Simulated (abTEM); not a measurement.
# Monolayer NbSeS in a transmission electron microscope

Monolayer NbSeS (NbSe₂ with one face made of S), with a = 3.411 Å in the plane. Simulated picture (abTEM, multislice) for a parallel beam of 60 keV electrons through the single layer, with a spherical aberration of 2.0 µm and a 35 mrad aperture. Underfocus counts as positive. On the right, the intensity at the marked columns in five pictures at separate settings of the focus.

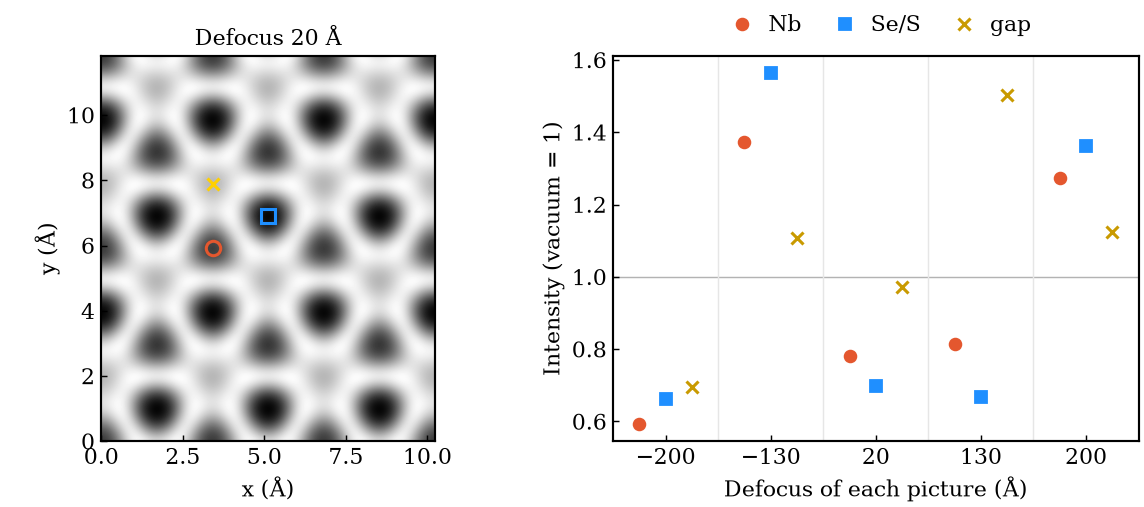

The Se/S column is dark at a defocus of −200 Å (0.66 of the vacuum level) and bright at −130 Å (1.56). Whether atoms look dark or bright is a matter of focus, which is why such pictures are read beside a simulation. In the picture shown, the darkest of these places is the Se/S column (0.70) and the brightest the gap (0.97).

Measured cost: 12 s on 1 thread of Arm Neoverse N1, shared host (abTEM, HRTEM image, NbSeS).
